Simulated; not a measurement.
**Simulated STM of Ir(110)-(1x2)-F, shortbridge site**

Wanted: filled- and empty-state images of Ir(110)-(1x2)-F, shortbridge site.

Program: an electronic-structure code. Level of theory: plane-wave DFT, PBE, built-in PAW, in the first sound run; inputs show where later runs differ. Results are calculated unless marked as measured.

### 1. Starting point

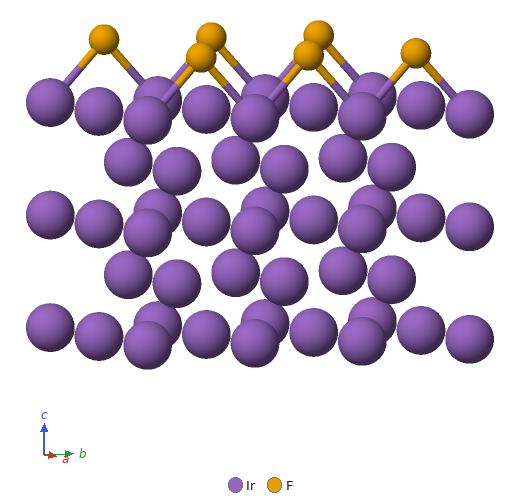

The starting structure, seen from the side, with the c axis up (iridium purple, fluorine orange). 1×3×1 cells are drawn. Some periodic images of atoms are drawn too.

The cell holds 11 atoms: 10 Ir and 1 F. Its edges and angles: a = 7.680 Å, b = 2.715 Å, c = 23.925 Å, α = 90.0°, β = 90.0°, γ = 90.0°. Vacuum lies along c.

### 2. Relaxing the slab

The structure is relaxed first, because levels and dipoles at a surface follow the positions of the outer atoms.

input.yaml reads:

```yaml
crystal:
  lattice:
    - [7.68, 0.0, 0.0]
    - [0.0, 2.7152900398, 0.0]
    - [0.0, 0.0, 23.9252425832]
  atoms:
    - { symbol: Ir, position: [0.0, 0.0, 0.3552733048] }
    - { symbol: Ir, position: [0.5, 0.0, 0.3552733048] }
    - { symbol: Ir, position: [0.25, 0.5, 0.4120186028] }
    - { symbol: Ir, position: [0.75, 0.5, 0.4120186028] }
    - { symbol: Ir, position: [0.0, 0.0, 0.4687639008] }
    - { symbol: Ir, position: [0.5, 0.0, 0.4687639008] }
    - { symbol: Ir, position: [0.25, 0.5, 0.5255091987] }
    - { symbol: Ir, position: [0.75, 0.5, 0.5255091987] }
    - { symbol: Ir, position: [0.0, 0.0, 0.5822544967] }
    - { symbol: Ir, position: [0.5, 0.0, 0.5822544967] }
    - { symbol: F, position: [0.0, 0.5, 0.6447266952] }
kpoints:
  mp_grid: { grid: [4, 10, 1] }
hamiltonian:
  xc: pbe
scf:
  occupations: { method: fermi_dirac, width: 0.1 }
  convergence: { dr2_threshold: 1.0e-08 }
efield:
  axis: 3
  dipole_correction: true
  ramp_position: 0.97
  ramp_width: 0.06
relax:
  f_tol: 0.015
  max_steps: 90
  constraints: [{ sites: [0, 1, 2, 3] }]
output:
  write_potential: true
  write_density: true
  volumetric_format: npy
```

Started as:

```console
> dft run input.yaml --threads 4 --pin off --max-ram 6144MiB --backend cpu --events-out ev --progress --plain --runs-dir out
```

Numbers of over 12 decimals in the logs are rounded to 6 here.

What it wrote:

```text
Engine: dft, aarch64-unknown-linux-gnu
Pseudopotentials: kind: paw
Pseudopotential: Ir, paw, valence charge 17, recommended cutoff 420 eV (normal), Ir.paw
Pseudopotential: F, paw, valence charge 7, recommended cutoff 420 eV (normal), F.paw
Functional definition: PBE
  parameter kappa = 0.804
  parameter beta = 0.066725
  exchange = pbe_x(kappa = kappa, mu = beta*pi^2/3)
  correlation = pbe_c(beta = beta)
Crystal: 11 atoms, lattice volume = 498.923 Å³
Basis set: ecut = 420 eV, 9787 PW (Γ), exchange–correlation on 108×40×320 points (8 copies of the dense FFT grid, shifted against one another)
Bands: 107, of which v1, the nominal top of the filled ones, is band 89 counted from 1 (88 counted from 0)
Symmetry: 4 space group operations
Space group: Pmm2 (ITA 25), of the structure as read, at distance tolerance 7.9e-5 Å
k-points: 18 of 40
Non-local potential: Ir, projectors of the file, l = 0: 3, l = 1: 2, l = 2: 2, l = 3: 1
Non-local potential: F, projectors of the file, l = 0: 2, l = 1: 2, l = 2: 1
PAW form: soft (Blöchl's): semilocal exchange-correlation on the pseudo side does not see the compensation charge
PAW one-centre angular grid: Ir, 590 points (default); XC on 64 Gauss nodes
PAW one-centre angular grid: F, 110 points (default); XC on 64 Gauss nodes
Initial density: superposition of atomic densities (neutral atoms: chi_scale 0, normalization atom), corrected by the library's trained network
Initial wavefunctions: pseudopotential atomic-orbital guess
Functional: x = pbe(κ = 0.804, μ = 0.219515), c = pbe(β = 0.066725)
SCF iter   1: F=—  HF=-120153.282226 eV  |F-HF|=—  |Δ(HF+E_count)|=         —  Δρ=7.01e-3  dr2=3.71e-1  ethr=1.77e-3  p=-0.019 e·Å  D=-6.75e-3 V/Å  ΔV_dip=0.16 eV  dr2_dipole=1.48e-3  V_vac-E_F(+/−)=5.00/4.84 eV  ⟨swp⟩=8.6  Hψ=8535  notcnv=0  defer=18
efield: sawtooth ramp at fractional position 0.9700 (set: `efield.ramp_position`, or a place that a band, a saddle search or an elastic batch's reference lends), width 0.0600; the density the first Hamiltonian is built on has a dipole p = -0.019 e·Å; the dipole correction subtracts the counter field D = -6.75e-3 V/Å, which shifts the + side's vacuum level by +0.16 eV against the − side's; the planar-averaged density in the ramp window peaks in size at 1.2e-5 e/Å³
preconditioner: auto → LDOS  [metal: Δε(μ)=0.014 eV  Ē_g=6.594 eV  σ=0.100 eV  W_gap=0.03  n_scr=76 (ndim 8)  ℏωp=16.4 eV  f_vac=0.626  D(μ)=14.69/eV (n_scr^D=76)  β→1.0]
SCF iter   2: F=—  HF=-120153.272793 eV  |F-HF|=—  |Δ(HF+E_count)|=   9.43e-3  Δρ=3.59e-3  dr2=5.74e-2  ethr=2.09e-4  p=-0.048 e·Å  D=-1.73e-2 V/Å  ΔV_dip=0.41 eV  dr2_dipole=2.52e-3  V_vac-E_F(+/−)=5.39/4.98 eV  ⟨swp⟩=2.5  Hψ=3389  notcnv=0  defer=43
SCF iter   3: F=—  HF=-120153.262699 eV  |F-HF|=—  |Δ(HF+E_count)|=   1.01e-2  Δρ=1.04e-3  dr2=8.51e-3  ethr=3.24e-5  p=-0.043 e·Å  D=-1.57e-2 V/Å  ΔV_dip=0.38 eV  dr2_dipole=9.45e-6  V_vac-E_F(+/−)=5.35/4.98 eV  ⟨swp⟩=2.0  Hψ=2878  notcnv=0  defer=43
SCF iter   4: F=—  HF=-120153.261342 eV  |F-HF|=—  |Δ(HF+E_count)|=   1.36e-3  Δρ=3.13e-4  dr2=9.33e-4  ethr=4.81e-6  p=-0.043 e·Å  D=-1.57e-2 V/Å  ΔV_dip=0.38 eV  dr2_dipole=1.27e-5  V_vac-E_F(+/−)=5.38/5.01 eV  ⟨swp⟩=3.3  Hψ=3792  notcnv=0  defer=43
SCF iter   5: F=—  HF=-120153.261217 eV  |F-HF|=—  |Δ(HF+E_count)|=   1.25e-4  Δρ=1.13e-4  dr2=1.49e-4  ethr=5.27e-7  p=-0.044 e·Å  D=-1.58e-2 V/Å  ΔV_dip=0.38 eV  dr2_dipole=7.32e-6  V_vac-E_F(+/−)=5.39/5.01 eV  ⟨swp⟩=2.2  Hψ=2863  notcnv=0  defer=43
SCF iter   6: F=—  HF=-120153.261217 eV  |F-HF|=—  |Δ(HF+E_count)|=   1.22e-7  Δρ=5.00e-5  dr2=3.13e-5  ethr=8.40e-8  p=-0.043 e·Å  D=-1.57e-2 V/Å  ΔV_dip=0.38 eV  dr2_dipole=1.35e-7  V_vac-E_F(+/−)=5.40/5.02 eV  ⟨swp⟩=2.1  Hψ=2806  notcnv=0  defer=43
SCF iter   7: F=—  HF=-120153.261164 eV  |F-HF|=—  |Δ(HF+E_count)|=   5.30e-5  Δρ=2.11e-5  dr2=4.39e-6  ethr=1.77e-8  p=-0.043 e·Å  D=-1.57e-2 V/Å  ΔV_dip=0.38 eV  dr2_dipole=2.12e-9  V_vac-E_F(+/−)=5.40/5.02 eV  ⟨swp⟩=2.1  Hψ=2763  notcnv=0  defer=43
SCF iter   8: F=—  HF=-120153.261151 eV  |F-HF|=—  |Δ(HF+E_count)|=   1.30e-5  Δρ=8.64e-6  dr2=8.15e-7  ethr=2.48e-9  p=-0.043 e·Å  D=-1.57e-2 V/Å  ΔV_dip=0.37 eV  dr2_dipole=7.05e-9  V_vac-E_F(+/−)=5.40/5.02 eV  ⟨swp⟩=2.3  Hψ=2882  notcnv=0  defer=43
SCF iter   9: F=—  HF=-120153.261152 eV  |F-HF|=—  |Δ(HF+E_count)|=   7.37e-7  Δρ=3.15e-6  dr2=9.82e-8  ethr=4.60e-10  p=-0.043 e·Å  D=-1.57e-2 V/Å  ΔV_dip=0.37 eV  dr2_dipole=9.71e-10  V_vac-E_F(+/−)=5.40/5.03 eV  ⟨swp⟩=2.0  Hψ=2776  notcnv=0  defer=43
SCF iter  10: F=—  HF=-120153.261152 eV  |F-HF|=—  |Δ(HF+E_count)|=   1.29e-7  Δρ=1.07e-6  dr2=1.13e-8  ethr=5.55e-11  p=-0.043 e·Å  D=-1.57e-2 V/Å  ΔV_dip=0.37 eV  dr2_dipole=7.41e-11  V_vac-E_F(+/−)=5.40/5.03 eV  ⟨swp⟩=3.3  Hψ=3622  notcnv=0  defer=43
SCF iter  11: F=-120153.261152 eV  HF=-120153.261152 eV  |F-HF|=2.35e-8  |Δ(HF+E_count)|=   3.45e-8  Δρ=4.38e-7  dr2=1.19e-9  ethr=5.65e-12  p=-0.043 e·Å  D=-1.57e-2 V/Å  ΔV_dip=0.37 eV  dr2_dipole=4.02e-12  V_vac-E_F(+/−)=5.40/5.03 eV  ⟨swp⟩=9.2  Hψ=12855  notcnv=0
SCF 1 converged in 11 iterations: F = -120153.261152 eV  dr2 = 1.19e-9
  greatest PAW one-centre occupation: 1.000 electrons in one spin orbital (limit 2), on the Ir atom at site 5 (counted from 0), in its partial waves of l = 0
relax step   1: F+E_penalty+E_count = -120153.26115228 eV  Δ(F+E_penalty+E_count) = +0.000e0 eV  max|allowed force component| = 2.532e0 eV/Å  Δτ_max = 0.0000 Å  (11 SCF iters, accepted)
Initial density: handed on by an earlier stage of this run
Initial wavefunctions: those handed on with the density
iter 1 solved again at ethr=1.31e-3 eV; its pass at ethr=3.10e-3 eV (dr2=2.31e0 eV) is discarded
SCF iter   1: F=—  HF=-120153.594144 eV  |F-HF|=—  |Δ(HF+E_count)|=         —  Δρ=1.23e-2  dr2=2.03e0  ethr=1.31e-3  p=-0.043 e·Å  D=-1.57e-2 V/Å  ΔV_dip=0.37 eV  dr2_dipole=8.46e-2  V_vac-E_F(+/−)=5.39/5.02 eV  ⟨swp⟩=1.6  Hψ=6733  notcnv=0  defer=39
efield: sawtooth ramp at fractional position 0.9700 (set: `efield.ramp_position`, or a place that a band, a saddle search or an elastic batch's reference lends), width 0.0600; the density the first Hamiltonian is built on has a dipole p = -0.043 e·Å; the dipole correction subtracts the counter field D = -1.57e-2 V/Å, which shifts the + side's vacuum level by +0.37 eV against the − side's; the planar-averaged density in the ramp window peaks in size at 2.0e-6 e/Å³
preconditioner: auto → LDOS  [metal: Δε(μ)=0.012 eV  Ē_g=6.685 eV  σ=0.100 eV  W_gap=0.03  n_scr=76 (ndim 8)  ℏωp=16.4 eV  f_vac=0.630  D(μ)=15.20/eV (n_scr^D=82)  β→1.0]
[...]
SCF iter  11: F=-120153.582797 eV  HF=-120153.582797 eV  |F-HF|=3.71e-8  |Δ(HF+E_count)|=   3.51e-8  Δρ=7.26e-7  dr2=4.82e-9  ethr=5.65e-12  p=-0.118 e·Å  D=-4.27e-2 V/Å  ΔV_dip=1.02 eV  dr2_dipole=3.31e-11  V_vac-E_F(+/−)=6.01/4.99 eV  ⟨swp⟩=10.0  Hψ=13477  notcnv=0
SCF 3 converged in 11 iterations: F = -120153.582797 eV  dr2 = 4.82e-9
relax step   3: F+E_penalty+E_count = -120153.58279683 eV  Δ(F+E_penalty+E_count) = -1.210e-1 eV  max|allowed force component| = 2.183e-1 eV/Å  Δτ_max = 0.1014 Å  (11 SCF iters, accepted)
[...]
relax step   4: F+E_penalty+E_count = -120153.57968787 eV  Δ(F+E_penalty+E_count) = +3.109e-3 eV  max|allowed force component| = 2.174e-1 eV/Å  Δτ_max = 0.0380 Å  (9 SCF iters, rejected (line search))
[...]
relax step   5: F+E_penalty+E_count = -120153.58864562 eV  Δ(F+E_penalty+E_count) = -5.849e-3 eV  max|allowed force component| = 2.394e-2 eV/Å  Δτ_max = 0.0124 Å  (9 SCF iters, accepted)
SCF iter   1: F=—  HF=-120153.588661 eV  |F-HF|=—  |Δ(HF+E_count)|=         —  Δρ=7.71e-5  dr2=2.93e-5  ethr=9.16e-8  p=-0.127 e·Å  D=-4.60e-2 V/Å  ΔV_dip=1.10 eV  dr2_dipole=7.20e-6  V_vac-E_F(+/−)=6.07/4.97 eV  ⟨swp⟩=3.0  Hψ=3635  notcnv=0  defer=42
efield: sawtooth ramp at fractional position 0.9700 (set: `efield.ramp_position`, or a place that a band, a saddle search or an elastic batch's reference lends), width 0.0600; the density the first Hamiltonian is built on has a dipole p = -0.127 e·Å; the dipole correction subtracts the counter field D = -4.60e-2 V/Å, which shifts the + side's vacuum level by +1.10 eV against the − side's; the planar-averaged density in the ramp window peaks in size at 1.7e-6 e/Å³
preconditioner: auto → LDOS  [metal: Δε(μ)=0.025 eV  Ē_g=6.546 eV  σ=0.100 eV  W_gap=0.06  n_scr=76 (ndim 8)  ℏωp=16.4 eV  f_vac=0.627  D(μ)=15.36/eV (n_scr^D=82)  β→1.0]
SCF iter   2: F=—  HF=-120153.588692 eV  |F-HF|=—  |Δ(HF+E_count)|=   3.10e-5  Δρ=4.21e-5  dr2=1.37e-5  ethr=1.65e-8  p=-0.127 e·Å  D=-4.62e-2 V/Å  ΔV_dip=1.10 eV  dr2_dipole=7.36e-8  V_vac-E_F(+/−)=6.07/4.97 eV  ⟨swp⟩=2.9  Hψ=4095  notcnv=0  defer=42
SCF iter   3: F=—  HF=-120153.588678 eV  |F-HF|=—  |Δ(HF+E_count)|=   1.45e-5  Δρ=1.43e-5  dr2=2.79e-6  ethr=7.73e-9  p=-0.127 e·Å  D=-4.62e-2 V/Å  ΔV_dip=1.10 eV  dr2_dipole=1.09e-9  V_vac-E_F(+/−)=6.07/4.97 eV  ⟨swp⟩=2.2  Hψ=2929  notcnv=0  defer=42
SCF iter   4: F=—  HF=-120153.588677 eV  |F-HF|=—  |Δ(HF+E_count)|=   2.22e-7  Δρ=6.87e-6  dr2=3.83e-7  ethr=1.57e-9  p=-0.127 e·Å  D=-4.62e-2 V/Å  ΔV_dip=1.10 eV  dr2_dipole=4.98e-10  V_vac-E_F(+/−)=6.07/4.97 eV  ⟨swp⟩=2.6  Hψ=3177  notcnv=0  defer=42
SCF iter   5: F=—  HF=-120153.588678 eV  |F-HF|=—  |Δ(HF+E_count)|=   2.62e-7  Δρ=3.54e-6  dr2=1.60e-7  ethr=2.16e-10  p=-0.127 e·Å  D=-4.62e-2 V/Å  ΔV_dip=1.10 eV  dr2_dipole=1.37e-10  V_vac-E_F(+/−)=6.07/4.97 eV  ⟨swp⟩=2.5  Hψ=3022  notcnv=0  defer=42
SCF iter   6: F=—  HF=-120153.588678 eV  |F-HF|=—  |Δ(HF+E_count)|=   1.24e-7  Δρ=1.19e-6  dr2=1.24e-8  ethr=9.04e-11  p=-0.127 e·Å  D=-4.62e-2 V/Å  ΔV_dip=1.11 eV  dr2_dipole=1.42e-10  V_vac-E_F(+/−)=6.07/4.97 eV  ⟨swp⟩=2.0  Hψ=2719  notcnv=0  defer=42
SCF iter   7: F=-120153.588678 eV  HF=-120153.588678 eV  |F-HF|=2.66e-8  |Δ(HF+E_count)|=   3.82e-8  Δρ=4.36e-7  dr2=8.86e-10  ethr=5.65e-12  p=-0.127 e·Å  D=-4.62e-2 V/Å  ΔV_dip=1.11 eV  dr2_dipole=5.85e-12  V_vac-E_F(+/−)=6.07/4.97 eV  ⟨swp⟩=10.0  Hψ=13498  notcnv=0
SCF 6 converged in 7 iterations: F = -120153.588678 eV  dr2 = 8.86e-10
relax step   6: F+E_penalty+E_count = -120153.58867777 eV  Δ(F+E_penalty+E_count) = -3.215e-5 eV  max|allowed force component| = 3.952e-3 eV/Å  Δτ_max = 0.0017 Å  (7 SCF iters, accepted)
NSCF: frozen V_eff on 18 k-points
the band table was solved once a step of the walk had ended and its energy, with any forces and stress, was formed, with the checks that follow a solve (9590 applications of the Hamiltonian). They found nothing against the state; the energy, forces and stress were not computed again (output.eigenvalues in the input reference)
WARN: The input density's exchange-correlation potential varies sharply where the density is thin. Do not read a vacuum level from v_tot or v_xc, or from such a field of the output density. On a cell that repeats whose density bears no net charge and no dipole along the vacuum's axis use v_es (v_loc + v_h of the components); under efield.dipole_correction with no amplitude use v_es + v_field, which holds any external [...]
SCF converged after 7 iterations
Free energy (F): -120153.588678 eV
Harris-Foulkes:  -120153.588678 eV  (|F-HF|=2.66e-8)
Internal energy: -120153.098477 eV  (E = F + TS)
E sigma→0 (E₀):  -120153.343578 eV
Entropy (-TS):   -0.490200 eV (-44.564 meV/atom)
Fermi energy:    3.516101 eV
Dipole field:    D = -0.046193 V/Å  (p = -0.127364 e·Å, saw-weighted, corrected)
Work function:   Φ+ = 6.0728 eV   Φ− = 4.9676 eV
Levels:          The Fermi level and band energies are counted from a zero that moves with the ramp; work functions are not
--- Per-component energies (eV) ---
  E_band       = -4585.704002
  E_kinetic    = 6419.017991
  E_local      = -277834.706161  (includes V_loc(G=0)·N_el)
  E_nonlocal   = 805.765801
  E_hartree    = 135750.125796
  E_xc         = -2746.882275
  E_vxc        = -3085.822051  (∫ρ·V_xc dr)
  E_paw        = -92434.845483  (= ΣΔE_a)
  E_vpaw       = -2385.463778  (= ΣTr[D̂ρ^β])
  E_aug_tail   = 0.002572  (compensation charges beyond the density's cutoff)
  E_efield     = 0.002942  (sawtooth field / dipole correction)
  E_vefield    = -4.752289  (∫n·V_field dr)
  E_ewald      = 109888.420341
  E_smearing   = -0.490200  (= −TS)
  E_closure    = -0.000000  (closes the sum)
  Σ components = -120153.588678   (vs F -120153.588678, Δ=0.00e0)
--- Forces (eV/Å), atoms counted from 1 ---
  atom   1  Ir     0.00000000     0.00000000     1.24443399
  atom   2  Ir     0.00000000     0.00000000     1.36109036
  atom   3  Ir    -0.24499541     0.00000000    -1.30231979
  atom   4  Ir     0.24499541     0.00000000    -1.30231979
  atom   5  Ir     0.00000000     0.00000000    -0.00324770
  atom   6  Ir     0.00000000     0.00000000     0.00395185
  atom   7  Ir    -0.00226151     0.00000000     0.00038840
  atom   8  Ir     0.00226151     0.00000000     0.00038840
  atom   9  Ir     0.00000000     0.00000000     0.00043379
  atom  10  Ir     0.00000000     0.00000000    -0.00166071
  atom  11  F      0.00000000     0.00000000    -0.00115282
  max |Σ_I F_I| component: 1.40e-5 eV/Å
--- Band table (eV; the first three rows and the last of 18) ---
  k-point 0: bands = [... 85 lower, 2.8101, 3.1744, 3.1995, 3.5353, 3.5858, 3.6729, 3.7028, 3.9607, ... 14 higher]
  k-point 1: bands = [... 85 lower, 2.7522, 2.9966, 3.0116, 3.1525, 3.3380, 3.4949, 3.5374, 3.7595, ... 14 higher]
  k-point 2: bands = [... 85 lower, 2.7959, 2.9639, 3.0025, 3.1212, 3.2995, 3.3542, 3.4481, 3.7697, ... 14 higher]
  k-point 17: bands = [... 85 lower, 3.8165, 3.9271, 4.0692, 4.4464, 4.6009, 4.6304, 4.6534, 4.7044, ... 14 higher]
--- Relaxed structure (6 steps of the walk, 5 accepted, 0 SCFs on fresh bases) ---
  F+E_penalty+E_count = -120153.58867777 eV   max|allowed force component| = 3.952e-3 eV/Å
  atoms:
    - { symbol: Ir, position: [0.0, 0.0, 0.3552733048] }
    - { symbol: Ir, position: [0.5, 0.0, 0.3552733048] }
    - { symbol: Ir, position: [0.25, 0.5, 0.412019] }
    - { symbol: Ir, position: [0.75, 0.5, 0.412019] }
    - { symbol: Ir, position: [0.0, 0.0, 0.468841] }
    - { symbol: Ir, position: [0.5, 0.0, 0.467368] }
    - { symbol: Ir, position: [0.249321, 0.5, 0.528450] }
    - { symbol: Ir, position: [0.750679, 0.5, 0.528450] }
    - { symbol: Ir, position: [0.0, 0.0, 0.580186] }
    - { symbol: Ir, position: [0.5, 0.0, 0.577120] }
    - { symbol: F, position: [0.0, 0.5, 0.649953] }
```

Run time: 2.3 min. Hardware: 4 threads of Arm Neoverse V2, shared host; peak memory 1.6 GiB.

This run has no spin polarisation although its electron count is odd.

The steps of the relaxation:

```csv
step,energy less that of the first step (eV),largest force component (eV/Å)
1,0.0000,2.5318
2,-0.2007,1.5629
3,-0.3216,0.2183
4,-0.3185,0.2174
5,-0.3275,0.0239
6,-0.3275,0.0040
```

Relaxation step 4 was tried and not accepted.

Forces are held to the 4 operations that the run works with; a distortion that breaks them can't arise in this run.

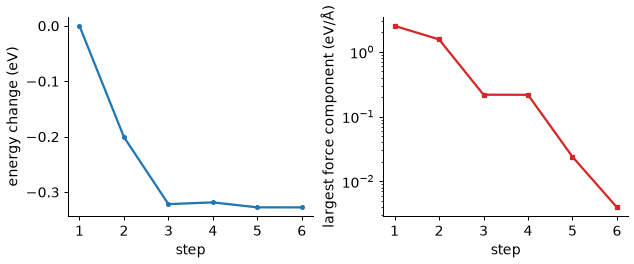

Energy and largest force along the relaxation.

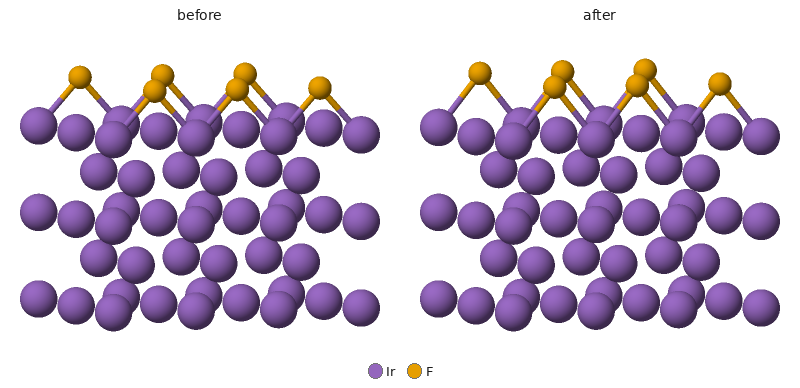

Before and after, at one scale.

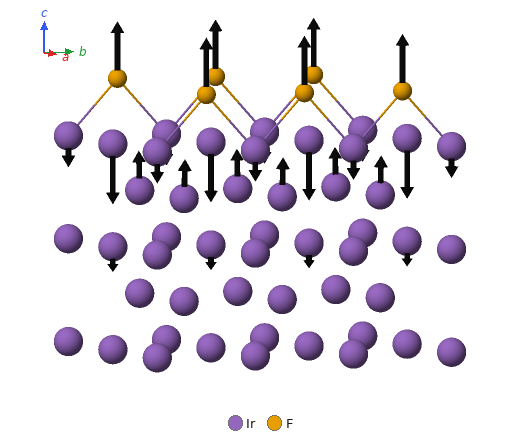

Displacements in the relaxation, exaggerated; the longest in the cell stands for 0.13 Å. 1×3×1 cells are drawn. Some periodic images of atoms are drawn too.

The atoms that moved most (Å):

```
atom      dx     dy      dz  length
 F11   0.000  0.000   0.125   0.125
Ir10   0.000  0.000  -0.123   0.123
 Ir8   0.005  0.000   0.070   0.071
 Ir7  -0.005  0.000   0.070   0.071
 Ir9   0.000  0.000  -0.049   0.049
 Ir6   0.000  0.000  -0.033   0.033
```

The relaxed structure:

```cif
data_structure
_symmetry_space_group_name_H-M 'P 1'
_symmetry_Int_Tables_number 1
_cell_length_a 7.6800
_cell_length_b 2.7153
_cell_length_c 23.9252
_cell_angle_alpha 90.000
_cell_angle_beta 90.000
_cell_angle_gamma 90.000
_cell_volume 498.92
loop_
_atom_site_label
_atom_site_type_symbol
_atom_site_fract_x
_atom_site_fract_y
_atom_site_fract_z
_atom_site_occupancy
Ir1 Ir 0.00000 0.00000 0.35527 1
Ir2 Ir 0.50000 0.00000 0.35527 1
Ir3 Ir 0.25000 0.50000 0.41202 1
Ir4 Ir 0.75000 0.50000 0.41202 1
Ir5 Ir 0.00000 0.00000 0.46884 1
Ir6 Ir 0.50000 0.00000 0.46737 1
Ir7 Ir 0.24932 0.50000 0.52845 1
Ir8 Ir 0.75068 0.50000 0.52845 1
Ir9 Ir 0.00000 0.00000 0.58019 1
Ir10 Ir 0.50000 0.00000 0.57712 1
F11 F 0.00000 0.50000 0.64995 1
```

This step gave:

| Quantity | Value |
| --- | --- |
| energy at zero smearing | -120153.3436 eV |
| work function, upper face | 6.073 eV |
| work function, lower face | 4.968 eV |
| dipole along the normal | -0.1274 e·Å |
| step between the vacuum levels | 1.105 eV |

The relaxation took 6 steps and lowered the energy by 0.33 eV; the largest force on the free atoms ends at 0.0040 eV/Å.

The work function of the upper face is 6.07 eV.

[end of part 1 of 3]

[Logs are printed without paths, hosts, clocks, repeated set-up lines and the standing remarks that a program may print on its own settings, such as how far it seeks lower states.]

[Hosts, paths, dates, database ids (printed as entryN), source tags and the programs' standing remarks are cut or masked in the printed files.]
